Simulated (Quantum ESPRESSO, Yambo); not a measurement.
# A GW chain in Yambo: MoS2 (2H monolayer), part 3 of 3

How does a plane-wave GW calculation on MoS2 (2H monolayer) run from the first input to the gap?

Quantum ESPRESSO 7.5 and Yambo 5.3.0; PBE and many-body steps on it, plane waves. Known limits of the many-body steps: not at the basis limit; no spin-orbit coupling.

So far. Step 3 (Bands along the symmetry lines): The gap is 1.657 eV, as in the run before at this level. Step 4 (Empty states on the mesh, 6×6×1 mesh, 79 bands): On this mesh the gap is 1.657 eV.

### Step 6. Screening and self-energy, 6×6×1 mesh, 79 bands, screening to 108.8 eV

Now the one-shot GW correction: screening in the RPA, then the self-energy of the levels asked for.

This step: G0W0 on PBE, plane waves, norm-conserving pseudopotentials.

gw1.in reads:

```
HF_and_locXC
gw0
dyson
ppa
em1d
rim_cut
rim_w
RandQpts= 3000000
RandGvec= 100 RL
CUTGeo= "slab z"
RandGvecW= 9 RL
EXXRLvcs= 72 Ry
VXCRLvcs= 288 Ry
Chimod= "HARTREE"
% BndsRnXp
 1 | 79 |
%
NGsBlkXp= 8 Ry
% LongDrXp
 1 | 1 | 0 |
%
% GbndRnge
 1 | 79 |
%
DysSolver= "n"
ExtendOut
PPAPntXp= 27.21138 eV
% QPkrange
 1 | 1 | 12 | 15 |
 7 | 7 | 12 | 15 |
%
```

On the command line:

```sh
$ OMP_NUM_THREADS=2 mpirun -n 4 yambo -F gw1.in -J gw1 -C gw1 > gw1.log
```

Output:

```text
 Yambo, version 5.3.0

 [02] CORE Variables Setup
 =========================

  [... cell, symmetries and grids as in the set-up ...]

  [02.05] Energies & Occupations
  ==============================

  [X] === General ===
  [X] Electronic Temperature                        :  0.000000  0.000000 [eV K]
  [X] Bosonic    Temperature                        :  0.000000  0.000000 [eV K]
  [X] Finite Temperature mode                       : no
  [X] El. density                                   :  0.18495E+24 [cm-3]
  [X] Fermi Level                                   :  0.265298 [eV]

  [X] === Gaps and Widths ===
  [X] Conduction Band Min                           :  1.657324 [eV]
  [X] Valence Band Max                              :  0.000000 [eV]
  [X] Filled Bands                                  :  13
  [X] Empty Bands                                   :   14   79
  [X] Direct Gap                                    :  1.675645 [eV]
  [X] Direct Gap localized at k                     :   7
  [X] Indirect Gap                                  :  1.657324 [eV]
  [X] Indirect Gap between kpts                     :   1   7
  [X] Last valence band width                       :  0.962497 [eV]
  [X] 1st conduction band width                     :  1.095037 [eV]

 [03] Transferred momenta grid and indexing
 ==========================================

 IBZ Q-points                                      :   7
 BZ  Q-points                                      :   36

 K/Q-points units:
 rlu = crystal or reduced units; cc = cartesian coordinates; iku = interal k-units

 Q [1]          [rlu]:  0.000000  0.000000  0.000000
 Q [2]          [rlu]: -0.13403E-16  0.16667       0.0000
 Q [3]          [rlu]: -0.26805E-16  0.33333       0.0000
 Q [4]          [rlu]:  0.40208E-16 -0.50000       0.0000
 Q [5]          [rlu]:  0.166667  0.166667  0.000000
 Q [6]          [rlu]:  0.166667  0.333333  0.000000
 Q [7]          [rlu]:  0.333333  0.333333  0.000000

 [04] Coloumb potential Random Integration (RIM)
 ===============================================

 Performing RIM of v_slab

  [04.01] RIM initialization
  ==========================

  * Diagonal components only detected *

  8 x (sBL volume)        :  0.058105 [a.u.]
  sBZ random points       :  3000000
  Points outside the sBZ  :  24000829
  RL volume               :  0.261470 [a.u.]
  Integrated volume       :  0.261461 [a.u.]

  [04.02] RIM integrals
  =====================

  Gamma point sphere radius             :  0.047170 [a.u.]
  Points outside the sphere             :  2398884
  [Int_sBZ(q=0) 1/q^2]*(Vol_sBZ)^(-1/3) =:  7.613553
                                 should be <:  7.795600

  Summary of Coulomb integrals for non-metallic bands |Q|[au] RIM/Bare

  Q [1] 0.100000E-4 0.976648 * Q [2] 0.200893 1.066528
  Q [5] 0.347956 1.040626 * Q [3] 0.401785 1.032674
  Q [6] 0.531512 1.019833 * Q [4] 0.602678 1.015592
  Q [7] 0.695913 1.011635
  Non-periodic chartesian directions : none
  Optical renormalization            :  30.23562 [au]
  Polarizability dimension           : length

 [05] Coloumb potential CutOffslab
 =================================

 Cut directionsZ
 Slab Cutoff:Z
 Symmetry test passed : yes

 [06] Dipoles
 ============

  [06.01] Setup: observables and procedures
  =========================================

  [WARNING] [x,Vnl] slows the Dipoles computation. To neglect it rename the ns.kb_pp file

 [07] Dynamic Dielectric Matrix (PPA)
 ====================================

 [WR./gw1//ndb.pp]---------------------------------------------------------------
  Brillouin Zone Q/K grids (IBZ/BZ)                :    7   36    7   36
  RL vectors                                       :  12105 [WF]
  Coulomb cutoff potential                         : slab z
  Electronic Temperature                           :  0.000000 [K]
  Bosonic    Temperature                           :  0.000000 [K]
  PPA    diel. fun.  energies                      : Perdew, Burke & Ernzerhof(X)+Perdew, Burke & Ernzerhof(C)
  wavefunctions                                    : Perdew, Burke & Ernzerhof(X)+Perdew, Burke & Ernzerhof(C)
  Global Gauge                                     : length
  X matrix size                                    :   383
  X band range                                     :    1   79
  X e/h energy range                               : -1.000000 -1.000000 [eV]
  X Time ordering                                  : R
  X Hxc Kernel                                     : HARTREE
  X Drude frequency                                :  0.000000  0.000000
  X poles                                          :  100.0000 [o/o]
  RL vectors in the sum                            :  12105
  [r,Vnl] included                                 : yes
  Field direction                                  :  0.707107E-5  0.707107E-5   0.00000
  BZ energy Double Grid                            : no
  BZ energy DbGd points                            : 0
  BZ Q point size factor                           : -1.000000
  X Optical Averaged directions                    : none

 [08] Local Exchange-Correlation + Non-Local Fock
 ================================================

 [VXC] Plane waves :   78259
 [EXS] Plane waves :   9759

 QP @ state[ 1 ] K range:  1  1
 QP @ state[ 1 ] b range:  12  15
 QP @ state[ 2 ] K range:   7   7
 QP @ state[ 2 ] b range:  12  15

 [xc] Functional : Perdew, Burke & Ernzerhof(X)+Perdew, Burke & Ernzerhof(C)
 [xc] LIBXC used to calculate xc functional
  PP Number of Atomic Species                      :  2
  NLCC RL compoments                               :   78259
  PP Number of Atomic Species                      :  2
  NLCC RL compoments                               :   78259

 [xc] E_xc :  -12.42143 [Ha]
      E_xc :  -24.84285 [Ry]

  Local XC kind (lXC) : Perdew, Burke & Ernzerhof(X)+Perdew, Burke & Ernzerhof(C)
  Non-Local XC kind (nlXC) : Hartree-Fock

  Corrections @ K [1] :  [eV]
 <12|nlXC|12> = -17.83048  0.13866E-16 <12|lXC|12> = -16.07671  0.000000
 <13|nlXC|13> = -16.33797 -0.10268E-17 <13|lXC|13> = -15.34936  0.000000
 <14|nlXC|14> = -11.15460 -0.16064E-17 <14|lXC|14> = -15.61704  0.000000
 <15|nlXC|15> = -11.15460 -0.82579E-18 <15|lXC|15> = -15.61704  0.000000

  Corrections @ K [7] :  [eV]
 <12|nlXC|12> = -17.62196 -0.23284E-16 <12|lXC|12> = -14.49069  0.000000
 <13|nlXC|13> = -16.85911 -0.34132E-18 <13|lXC|13> = -16.36297  0.22127E-16
 <14|nlXC|14> = -13.44913  0.13488E-17 <14|lXC|14> = -17.57913  0.37763E-15
 <15|nlXC|15> = -10.37566 -0.13805E-17 <15|lXC|15> = -15.33098  0.000000

  [08.01] Hartree-Fock occupations report
  =======================================

  [Hartree-Fock] === General ===
  [Hartree-Fock] Electronic Temperature             :  0.000000  0.000000 [eV K]
  [Hartree-Fock] Bosonic    Temperature             :  0.000000  0.000000 [eV K]
  [Hartree-Fock] Finite Temperature mode            : no
  [Hartree-Fock] El. density                        :  0.18495E+24 [cm-3]
  [Hartree-Fock] Fermi Level                        :  0.265298 [eV]

  [Hartree-Fock] === Gaps and Widths ===
  [Hartree-Fock] Conduction Band Min                :  1.934129 [eV]
  [Hartree-Fock] Valence Band Max                   : -0.286826 [eV]
  [Hartree-Fock] Filled Bands                       :  13
  [Hartree-Fock] Empty Bands                        :   14   79
  [Hartree-Fock] Direct Gap                         :  2.581975 [eV]
  [Hartree-Fock] Direct Gap localized at k          :  2
  [Hartree-Fock] Indirect Gap                       :  2.220955 [eV]
  [Hartree-Fock] Indirect Gap between kpts          :   2   5
  [Hartree-Fock] Last valence band width            :  0.701788 [eV]
  [Hartree-Fock] 1st conduction band width          :  5.280666 [eV]

 [09] Dyson equation: Newton solver
 ==================================

  [09.01] RIM-W interpolation
  ===========================

  [WARNING] RIM-W works only for 2D semiconductors with slab cutoff
  Found compatible q grid: 2D
  q_min[ 1 ]:  0.16667      0.71655E-12   0.0000     [rlu]
   0.166667  0.083333  0.000000 [iku]
  q_min[ 2 ]:  0.13403E-16  0.16667       0.0000     [rlu]
  -0.12084E-10  0.16667       0.0000     [iku]
  G-vectors :   9
  G-vectors loaded:   65
  Number of interpolated frequencies:  2

  Evaluating coefficients q = 0
  Evaluating coefficients q = 0

  [09.02] RIM-W integrals
  =======================

  8 x (sBL volume)        :  0.058105 [a.u.]
  sBZ random points       :  3000000
  Points outside the sBZ  :  24000829
  RL volume               :  0.261470 [a.u.]
  Integrated volume       :  0.261461 [a.u.]

  [09.03] RIM integrals
  =====================

  Comparison between head Wc = W - v averages: < Wc > [au] RIM-W/RIM

   < -Wc [Q = 1] > 0.421722E-1 0.608428E-4 * < -Wc [Q = 2] > 0.005298 0.005083
   < -Wc [Q = 3] > 0.914397E-3 0.895847E-3 * < -Wc [Q = 4] > 0.307603E-3 0.304304E-3
   < -Wc [Q = 5] > 0.001334 0.001300 * < -Wc [Q = 6] > 0.435266E-3 0.430219E-3
   < -Wc [Q = 7] > 0.207197E-3 0.205801E-3

  Comparison between head Wc = W - v averages: < Wc > [au] RIM-W/RIM

   < -Wc [G = 1,G`=0] > 0.421722E-1 0.608428E-4 * < -Wc [G = 2,G`=0] >-0.002934 0.000000
   < -Wc [G = 3,G`=0] >-0.002934 0.000000 * < -Wc [G = 4,G`=0] > 0.519387E-4  0.00000
   < -Wc [G = 5,G`=0] > 0.519387E-4  0.00000 * < -Wc [G = 6,G`=0] > 0.166820E-3  0.00000
   < -Wc [G = 7,G`=0] > 0.166820E-3  0.00000 * < -Wc [G = 8,G`=0] >-0.396764E-4  0.00000
   < -Wc [G = 9,G`=0] >-0.396764E-4  0.00000

 [10] G0W0 (W PPA)
 =================

 [  GW  ] Bands range     :    1   79
 [GW/PPA] G damping       :  0.100000 [eV]

 QP @ state[ 1 ] K range:  1  1
 QP @ state[ 1 ] b range:  12  15
 QP @ state[ 2 ] K range:   7   7
 QP @ state[ 2 ] b range:  12  15

  Sc/G bands                                       :    1   79
  Sc/G damping                                     :  0.100000 ev
  Sc bands terminator                              : no
  Sx RL components                                 :   9759

  QP @ state[ 1 ] K range                          :  1  1
  QP @ state[ 1 ] b range                          :  12  15
  QP @ state[ 2 ] K range                          :   7   7
  QP @ state[ 2 ] b range                          :  12  15
  GF energies kind                                 : Perdew, Burke & Ernzerhof(X)+Perdew, Burke & Ernzerhof(C)
  GF WF`s kind                                     : Perdew, Burke & Ernzerhof(X)+Perdew, Burke & Ernzerhof(C)
  Xs energies kind                                 : Perdew, Burke & Ernzerhof(X)+Perdew, Burke & Ernzerhof(C)
  Xs WF`s kind                                     : Perdew, Burke & Ernzerhof(X)+Perdew, Burke & Ernzerhof(C)

 [14] Game Over & Game summary
```

This step gave:

- G0W0 gap on the points computed: 2.603 eV
- starting gap on the mesh: 1.657 eV
- k of the valence top: 0.3333, 0.3333, 0
- k of the conduction bottom: 0.3333, 0.3333, 0
- least direct G0W0 gap on the computed points: 2.603 eV
- Z at the valence top: 0.7385
- Z at the conduction bottom: 0.7343

The gap on the mesh goes from 1.66 eV to 2.60 eV, a correction of +0.95 eV.

Limits: finite bands, cutoff and mesh; no spin-orbit coupling. v1 is the top filled band, c1 the lowest empty one. Levels before and after the correction, in eV, zero at the valence-band top of each column:

```tsv
	conduction bottom	valence top
Kohn-Sham	1.66	0.00
G0W0	2.60	0.00
```

```tsv
	level	energy (eV)
Kohn-Sham	(0.333 0.333 0) v2	-2.145
Kohn-Sham	(0.333 0.333 0) v1	-0.018
Kohn-Sham	(0.333 0.333 0) c1	1.657
Kohn-Sham	(0.333 0.333 0) c2	3.058
G0W0	(0.333 0.333 0) v2	-2.668
G0W0	(0.333 0.333 0) v1	0.000
G0W0	(0.333 0.333 0) c1	2.603
G0W0	(0.333 0.333 0) c2	3.922
```

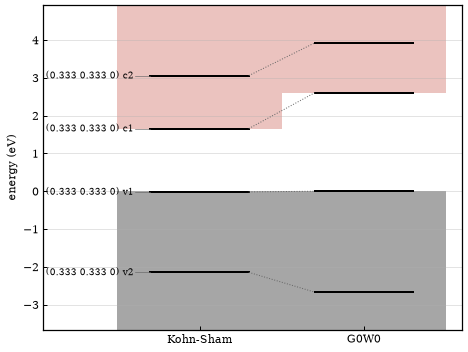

Levels before and after the correction. Shaded: valence and conduction bands.

### Step 7. Where the time went

Times are wall times on the hardware named with each run, good to a factor of about two.

```tsv
step	time	memory (GiB)
ground state	13 s	0.99
bands along the symmetry lines	6.8 s	0.77
empty states on the mesh	11 s	0.76
```

### Step 8. Summary of results

```json
{
 "PBE gap": "1.66 eV, indirect (only 18 meV under the direct gap)",
 "G0W0 gap on the mesh": "2.60 eV",
 "GW settings": "6×6×1 mesh, 79 bands, screening to 108.8 eV, Godby-Needs plasmon pole",
 "known limits": "not at the basis limit; no spin-orbit coupling"
}
```

What this shows: G0W0 moves the gap on the mesh from 1.66 eV to 2.60 eV (+0.95 eV), with Z of 0.74 and 0.73 at the edges. Only 2 of the mesh's irreducible points were corrected, so a valley elsewhere could overtake. The dearest step here is «screening and self-energy». Against experiment, by G0W0@PBE: the direct gap of 2.60 eV lies +0.73 eV from the measured 1.869 eV (exciton, 4.2 K, on SiO2/Si, 2018); the direct gap of 2.60 eV lies +0.10 eV from the measured 2.5 eV (electronic, 77 K, lower bound, suspended, 2014); the gap of 2.60 eV lies +0.20 eV from the measured 2.4 eV (electronic, on HOPG, 2021); the direct gap of 2.60 eV lies +0.75 eV from the measured 1.85 eV (exciton, 300 K, 2014); the gap of 2.60 eV lies +0.25 eV from the measured 2.35 eV (electronic, on hBN, 2019). An exciton line or allowed optical edge lies below the quasiparticle gap by the binding energy; a forbidden edge can push the onset above it. The computed sheet is free-standing; a substrate or cover screens it further and lowers both gap and binding, while the exciton line moves little. The calculation has static nuclei and no excitons; a measured gap holds zero-point and thermal motion, which mostly lowers it. Bands and cutoff are finite, so the gap is not at the basis limit. The miss can reach some tenths of an eV and take either sign; the mesh is an error of its own. In the G0W0 run levels were corrected at 2 k points alone, so a gap called «on the mesh» is the least over those, and an edge elsewhere would be missed. The many-body steps are scalar-relativistic: spin-orbit coupling is not in them.

[Paths, hosts, dates, memory and timing lines, banners, echoed tables and standing remarks are left out of the program output.]

[Logs are printed without paths, hosts, clocks, repeated set-up lines and the standing remarks that a program may print on its own settings, such as how far it seeks lower states.]

[Runs of the session that timed out or met a known fault of the program may be left out.]

[Hosts, paths, dates, database ids (printed as entryN), source tags and the programs' standing remarks are cut or masked in the printed files.]
